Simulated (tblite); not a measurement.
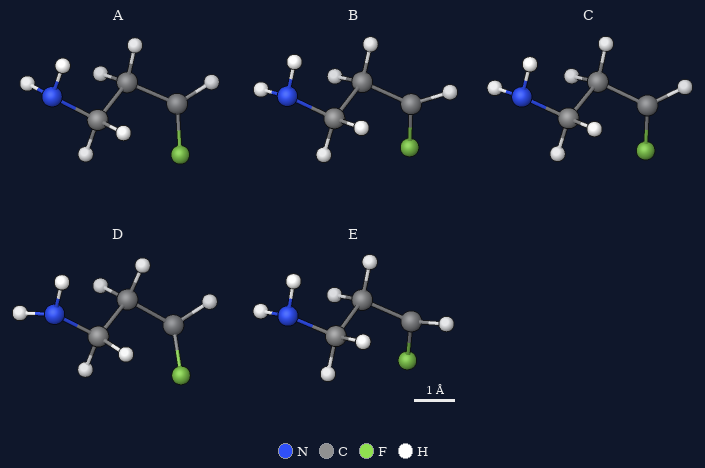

5 geometries from one relaxation of C3H7FN (multiplicity 2), in shuffled order. The picture is a ball-and-stick view, seen at a tilt.

The calculation used GFN2-xTB geometry optimisation, gas phase (tblite 0.8.0). 

Put them in the order of the run, from the start to the converged end.

D, A, C, B, E. They are steps 0, 23, 47, 53, 89, at +46.1 kJ/mol, +11.0 kJ/mol, +7.27 kJ/mol, +4.30 kJ/mol relative to the last. The energy falls by 46.1 kJ/mol in 89 geometry steps. The F atom moves most after the best rigid fit: 1.21 Å. Largest moves by element: F 1.21 Å, H 0.84 Å, C 0.20 Å, N 0.07 Å. Among the contacts that change: C–C 1.525 → 1.571 Å, C–C 1.503 → 1.465 Å, C–H 1.115 → 1.077 Å, C–H 1.130 → 1.092 Å. Among the angles between lasting bonds that change: C–C–H 111.5° → 123.6°, H–N–H 115.5° → 108.7°, C–N–H 117.1° → 111.5°. Groups turn about C–C by about 70°. The run took 0.33 s on 1 thread of Arm Neoverse V1 (shared host).
